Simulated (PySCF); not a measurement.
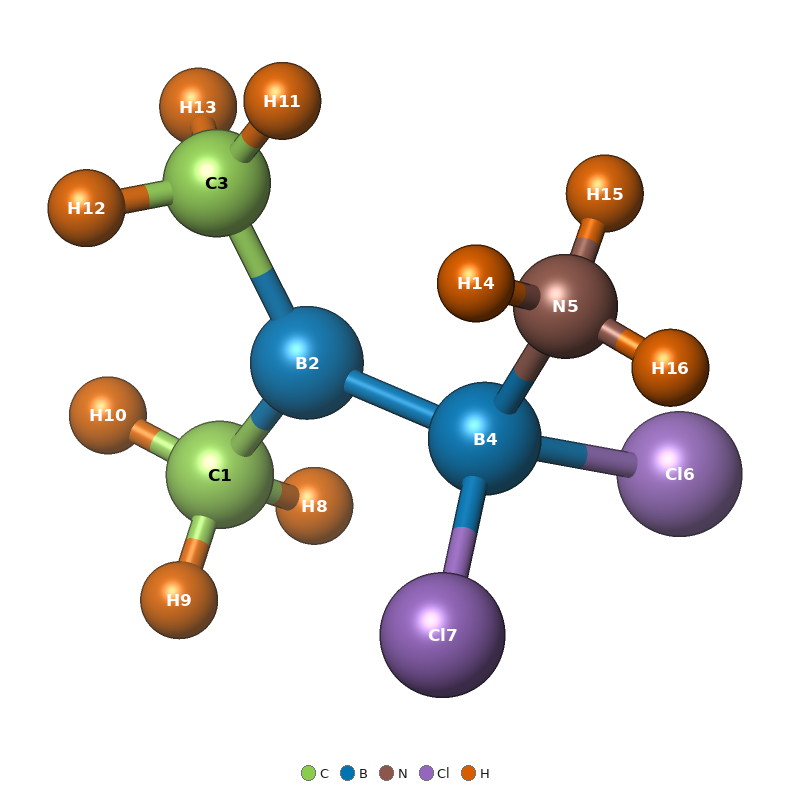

The computed structure is the end point of a GFN2-xTB optimisation. No frequency run is at hand to confirm it as a minimum. Properties computed with B3LYP/pcJ-1 indirect spin-spin coupling, non-relativistic, gas phase (PySCF 2.14.0). Isotopes: 11B, 13C, 1H, 15N.

Give the spin–spin coupling constants of these pairs, with the number of bonds between them: B4/N5, B2/H9, B2/H11, B2/H13, B4/H16, B4/H15, B4/H10, B4/H8.

```csv
pair,bonds apart,J (Hz)
"B4, N5",1,−3.3
"B2, H9",2,−3.8
"B2, H11",2,−2.9
"B2, H13",2,−4.4
"B4, H16",2,−2.4
"B4, H15",2,−1.7
"B4, H10",3,8.6
"B4, H8",3,1.3
```

The geometry is semi-empirical. Around B such bond lengths and angles can be off by a tenth of an ångström or more and by several degrees, and values that hang on the shape move with them.

The B3LYP/pcJ-1 indirect spin-spin coupling run behind this (16 atoms in its input) needed 3.3 min (wall time) on one thread of Arm Neoverse N1, with a peak memory of 1.2 GiB. The host was shared with other jobs, which can slow a run.
